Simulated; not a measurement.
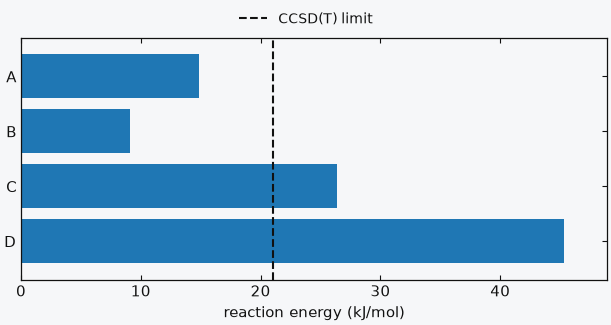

Electronic reaction energy of BNH₄O (NBO) + Cl ([Cl]) [doublet] → BNH₃O (N[B]O) [doublet] + HCl (Cl) (SMILES in brackets) at several levels (functionals in def2-TZVPP unless a basis is named), isolated molecules at PBE0-D4 triple-zeta geometries, minima by their frequencies, no zero-point or thermal terms. The line is frozen-core CCSD(T) at the basis limit (MP2 extrapolated from triple and quadruple zeta, plus CCSD(T) less MP2 in a smaller set). No dispersion term is added to CAM-B3LYP. The distance of CCSD/def2-SVP to the limit includes basis error. The limit lies 6.3 kJ/mol from CCSD(T)/def2-TZVPP, so the line itself is uncertain by a part of that.

The letters stand for B97M-V, CAM-B3LYP, CCSD/def2-SVP and MP2/def2-limit. Which is which?

Answer. A: B97M-V (14.9 kJ/mol); B: MP2/def2-limit (9.1 kJ/mol); C: CAM-B3LYP (26.4 kJ/mol); D: CCSD/def2-SVP (45.3 kJ/mol).
